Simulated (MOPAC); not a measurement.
## Single-point calculation of B2O2 (charge +1)

B2O2 (diboron dioxide), charge +1, multiplicity 2, computed with PM7, unrestricted, dispersion built in (MOPAC 23.2.5).

The geometry was optimised with PM7.

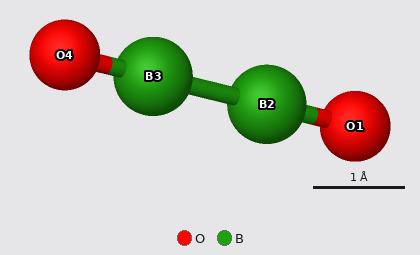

The structure as given in the input (ball-and-stick view, seen at a tilt; atoms are numbered from 1 in the order of the input).

The input (calc.mop)
```
DOUBLET UHF DISP 1SCF CHARGE=1 PM7 THREADS=1 AUX(PRECISION=6)
B2O2 energy

O     -0.718808 +1     0.428457 +1     1.764420 +1
B     -0.282740 +1     0.161584 +1     0.691532 +1
B      0.278595 +1    -0.178494 +1    -0.691002 +1
O      0.713779 +1    -0.439922 +1    -1.765589 +1
```

Run on 1 thread of Arm Neoverse N1, 54 GiB of memory available, shared host.

Launched with:
```bash
mopac calc.mop
```

The program's output
```
MOPAC v23.2.5
PM7 CALCULATION RESULTS

 *  PM7        - The PM7 Hamiltonian to be used
 *  DOUBLET    - SPIN STATE DEFINED AS A DOUBLET
 *  UHF        - UNRESTRICTED HARTREE-FOCK CALCULATION
 *
 *
 *
 *                 CHARGE ON SYSTEM = +1
 *
 *
 *
 *  1SCF       - DO 1 SCF AND THEN STOP
 *  THREADS=1  - MULTI-THREADING NOT USED
 *  AUX        - OUTPUT AUXILIARY INFORMATION
 *  DISP       - PRINT DISPERSION AND HYDROGEN BOND ENERGIES
DOUBLET UHF DISP 1SCF CHARGE=1 PM7 THREADS=1 AUX(PRECISION=6)
 B2O2 energy

   ATOM   CHEMICAL          X               Y               Z
  NUMBER   SYMBOL      (ANGSTROMS)     (ANGSTROMS)     (ANGSTROMS)

     1       O         -0.71880800  *   0.42845700  *   1.76442000  *
     2       B         -0.28274000  *   0.16158400  *   0.69153200  *
     3       B          0.27859500  *  -0.17849400  *  -0.69100200  *
     4       O          0.71377900  *  -0.43992200  *  -1.76558900  *

          CARTESIAN COORDINATES

    NO.       ATOM           X           Y           Z

     1         O         -0.7188      0.4285      1.7644
     2         B         -0.2827      0.1616      0.6915
     3         B          0.2786     -0.1785     -0.6910
     4         O          0.7138     -0.4399     -1.7656

           Empirical Formula: O2 B2  =     4 atoms

      MOLECULAR POINT GROUP   :   D*h

 DOUBLET STATE CALCULATION

          UHF CALCULATION, NO. OF ALPHA ELECTRONS =    9
                           NO. OF BETA  ELECTRONS =    8

 -------------------------------------------------------------------------------
 DOUBLET UHF DISP 1SCF CHARGE=1 PM7 THREADS=1 AUX(PRECISION=6)
 B2O2 energy

     1SCF WAS SPECIFIED, SO BFGS WAS NOT USED
     SCF FIELD WAS ACHIEVED

                              PM7 CALCULATION

          FINAL HEAT OF FORMATION =        157.22291 KCAL/MOL =     657.82065 KJ/MOL

          TOTAL ENERGY            =     -15995.95342 KCAL/MOL = ELECTRONIC ENERGY + CORE-CORE REPULSION
          ENERGY OF ATOMS         =      16153.29565 KCAL/MOL
                              SUM =        157.34223 KCAL/MOL
          DISPERSION ENERGY       =         -0.11932 KCAL/MOL
                              SUM =        157.22291 KCAL/MOL = FINAL HEAT OF FORMATION

          TOTAL ENERGY            =       -693.65019 EV
          ELECTRONIC ENERGY       =      -1321.77677 EV
          CORE-CORE REPULSION     =        628.12658 EV
          COSMO AREA              =         86.84 SQUARE ANGSTROMS
          COSMO VOLUME            =         68.53 CUBIC ANGSTROMS

          IONIZATION POTENTIAL    =         18.660280 EV
          ALPHA SOMO LUMO (EV)    =        -18.660 -6.862
          BETA  SOMO LUMO (EV)    =        -19.041-11.655
          NO. OF ALPHA ELECTRONS  =          9
          NO. OF BETA  ELECTRONS  =          8
          MOLECULAR WEIGHT        =         53.6188         POINT GROUP:  D*h

          MOLECULAR DIMENSIONS (Angstroms)

            Atom       Atom       Distance
            O     4    O     1     3.90735
            B     3    O     1     0.00290
            O     1    B     2     0.00024

          SCF CALCULATIONS        =          1

          WALL-CLOCK TIME         =      0.012 SECONDS
          COMPUTATION TIME        =      0.012 SECONDS

   ATOM   CHEMICAL          X               Y               Z
  NUMBER   SYMBOL      (ANGSTROMS)     (ANGSTROMS)     (ANGSTROMS)

     1       O         -0.71880800  *   0.42845700  *   1.76442000  *
     2       B         -0.28274000  *   0.16158400  *   0.69153200  *
     3       B          0.27859500  *  -0.17849400  *  -0.69100200  *
     4       O          0.71377900  *  -0.43992200  *  -1.76558900  *

                             CARTESIAN COORDINATES

   1    O       -0.718808000     0.428457000     1.764420000
   2    B       -0.282740000     0.161584000     0.691532000
   3    B        0.278595000    -0.178494000    -0.691002000
   4    O        0.713779000    -0.439922000    -1.765589000

           Empirical Formula: O2 B2  =     4 atoms

      MOLECULAR POINT GROUP   :   D*h

          ALPHA EIGENVALUES
 -37.12463 -36.62388 -22.89624 -21.50630 -20.22375 -20.22375 -19.45125 -19.45125
 -18.66028  -6.86222  -6.86222  -5.21434  -5.21433  -4.29564  -1.57147  -1.34850

           BETA EIGENVALUES
 -36.42032 -35.86612 -21.38610 -19.84997 -19.84997 -19.23458 -19.04126 -19.04116
 -11.65496  -6.64127  -6.64126  -5.17384  -5.17383  -3.64410  -1.84151  -1.70910

              NET ATOMIC CHARGES AND DIPOLE CONTRIBUTIONS

  ATOM NO.   TYPE          CHARGE      No. of ELECS.   s-Pop       p-Pop
    1          O          -0.174461        6.1745     1.78533     4.38913
    2          B           0.674461        2.3255     0.77663     1.54891
    3          B           0.674460        2.3255     0.77663     1.54891
    4          O          -0.174461        6.1745     1.78533     4.38913
 DIPOLE           X         Y         Z       TOTAL
 POINT-CHG.     0.002    -0.012     0.004     0.013
 HYBRID         0.001    -0.004     0.001     0.005
 SUM            0.003    -0.017     0.005     0.018

          ATOMIC ORBITAL ELECTRON POPULATIONS

     Atom    s        px        py        pz
    1  O   1.78533   1.48981   1.50136   1.39797
    2  B   0.77663   0.50182   0.49546   0.55163
    3  B   0.77663   0.50188   0.49569   0.55134
    4  O   1.78533   1.48981   1.50137   1.39795

                    (SZ)    =    0.500000
                    (S**2)  =    0.757812

          ATOMIC ORBITAL SPIN POPULATIONS

    Atom   Total    s     px     py     pz
         Atomic
    1  O  0.2760  0.032  0.049  0.035  0.159
    2  B  0.2240  0.067  0.005 -0.015  0.167
    3  B  0.2240  0.067  0.005 -0.016  0.168
    4  O  0.2760  0.032  0.049  0.036  0.159

 *                    *
 * JOB ENDED NORMALLY *
 *                    *

 TOTAL JOB TIME:             0.02 SECONDS

 == MOPAC DONE ==
```

Summary

| quantity | value |
| --- | --- |
| outcome | converged |
| total energy | −25.491174 hartree |
| dispersion energy | −0.000190 hartree |
| heat of formation | 157.22 kcal/mol |
| basis functions | 16 |
| ⟨S²⟩ | 0.758 |
| peak memory | 0.084 GiB |

Remarks

MOPAC's energies along a path are heats of formation.
